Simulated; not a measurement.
# Single-point calculation of C$_{3}$H$_{9}$NSi (charge +1)

C$_{3}$H$_{9}$NSi, charge +1, multiplicity 2, set up with UKS CCSD(T)-d3bj/pcseg-2.

The geometry comes from this level: PBE0-D4/def2-TZVP.

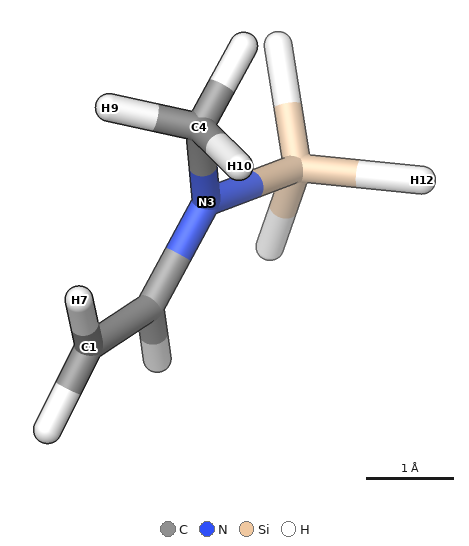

**Figure 1.** The structure as given in the input (stick view, seen at a tilt; atoms are numbered from 1 in the order of the input). Bond lengths as drawn: C–C 1.34 Å, C–H 1.08 to 1.10 Å, C–N 1.38 to 1.44 Å, H–Si 1.48 to 1.49 Å and N–Si 1.73 Å.

Input
```yaml
crystal:
  periodic: [false, false, false]
  atoms:
    - {symbol: C, position_ang: [-1.862054, 1.139328, -0.107017]}
    - {symbol: C, position_ang: [-1.151590, 0.029842, -0.327262]}
    - {symbol: N, position_ang: [0.193326, -0.154357, -0.080708]}
    - {symbol: C, position_ang: [0.925401, 0.963209, 0.468490]}
    - {symbol: Si, position_ang: [0.957000, -1.703441, -0.206558]}
    - {symbol: H, position_ang: [-2.911043, 1.156957, -0.366585]}
    - {symbol: H, position_ang: [-1.437983, 2.037353, 0.322223]}
    - {symbol: H, position_ang: [-1.640645, -0.841374, -0.754686]}
    - {symbol: H, position_ang: [0.848870, 1.835511, -0.189942]}
    - {symbol: H, position_ang: [0.545002, 1.249262, 1.456463]}
    - {symbol: H, position_ang: [1.981688, 0.706593, 0.569549]}
    - {symbol: H, position_ang: [1.176141, -2.348226, 1.119310]}
    - {symbol: H, position_ang: [2.288440, -1.533507, -0.845172]}
    - {symbol: H, position_ang: [0.074548, -2.566450, -1.029406]}
basis:
  gaussian: {orbitals: pcseg-2}
total_charge: 1
magnetization: {spin_polarized: true, initial_magnetization: 1}
hamiltonian: {xc: {name: CCSD(T)}, dispersion: d3bj}
```

Machine: 4 threads of Intel Xeon @ 2.50GHz, 15 GiB of memory available, shared host.

Run as:
```bash
dft run in.yaml --threads 4 --pin off --events-out ev --progress --plain --max-ram 10444MiB
```

The program's output
```
Error: YAML parse error: error: line 22 column 19: hamiltonian.xc: no functional is named "CCSD(T)"; the names, which are not case-sensitive, are SVWN5, SPW92, PBE, PBE0, PBEsol, revPBE, revPBE0, RPBE, rPW86-PBE, HSE06, wPBEh, LC-wPBE, HISS, HF, BLYP, B3LYP, B3LYP5, BHLYP, CAM-B3LYP, r2SCAN, r2SCANh, r2SCAN0, r2SCAN50, B97, wB97, wB97X, wB97X-V, B97M-V, wB97M-V, B2PLYP, B2GP-PLYP, PBE0-DH, PBE-QIDH
  --> <input>:22:19
   |
20 | total_charge: 1
21 | magnetization: {spin_polarized: true, initial_magnetization: 1}
22 | hamiltonian: {xc: {name: CCSD(T)}, dispersion: d3bj}
   |                   ^ hamiltonian.xc: no functional is named "CCSD(T)"; the names, which are not case-sensitive, are SVWN5, SPW92, PBE, PBE0, PBEsol, revPBE, revPBE0, RPBE, rPW86-PBE, HSE06, wPBEh, LC-wPBE, HISS, HF, BLYP, B3LYP, B3LYP5, BHLYP, CAM-B3LYP, r2SCAN, r2SCANh, r2SCAN0, r2SCAN50, B97, wB97, wB97X, wB97X-V, B97M-V, wB97M-V, B2PLYP, B2GP-PLYP, PBE0-DH, PBE-QIDH
```

What the run reported

| quantity | value |
| --- | --- |
| outcome | refused by the program |

A setting was made wrong on purpose: method. The program refused the input: “YAML parse error: error: line 22 column 19: hamiltonian.xc: no functional is named "CCSD(T)" …”

The run behind this (14 atoms in its input) lasted 0.05 s of wall time on 4 threads of Intel Xeon Platinum 8259CL. The machine was shared with other jobs. The program was a development build.
